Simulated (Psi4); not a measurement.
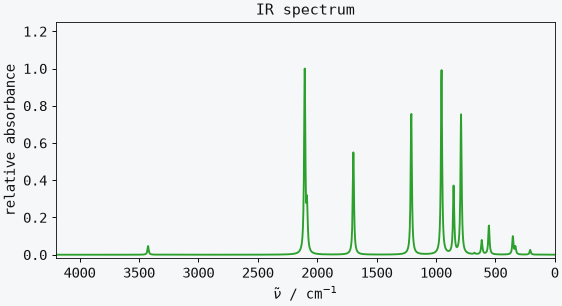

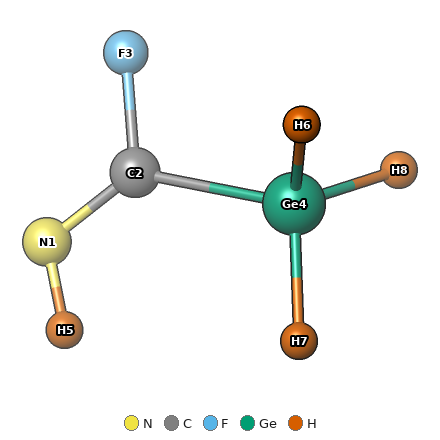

Infrared spectrum of CH₄FGeN, SMILES N(=[C](\F)[GeH3])/[H], singlet. Unscaled harmonic wavenumbers and double-harmonic intensities, BP86/def2-SVP in Psi4 1.11, at a geometry relaxed at this level, isolated molecule. Modes within 2 cm⁻¹ of each other count as one line, with their intensities summed. Lorentzian lines of 12 cm⁻¹ full width. Close modes add up in the curve.

Which is the highest mode?

Answer. 3423.3 cm⁻¹ (9.2 km/mol).

Which lines are the most intense?

Answer. 953.4 cm⁻¹ (195.1 km/mol), 1207.9 cm⁻¹ (151.4 km/mol) and 788.9 cm⁻¹ (147.5 km/mol).

List the modes.

Answer.
```
      cm⁻¹  km/mol
      91.4     0.0
     206.9     5.0
     331.5     7.9
     353.0    19.1
     554.6    30.9
     614.4    15.2
     675.4     1.3
     788.9   147.5
     847.3     2.7
851.6 (×2)    69.5
     953.4   195.1
    1207.9   151.4
    1695.2   110.2
    2084.9    45.7
    2103.8   107.8
    2106.0    91.4
    3423.3     9.2
```

Note: double-zeta basis.

Cost: the Psi4 run behind this (8 atoms in its input) took 11 min of wall time on one thread of Intel Xeon at 2.5 GHz (Skylake/Cascade Lake). The host was shared with other jobs, which can slow a run.
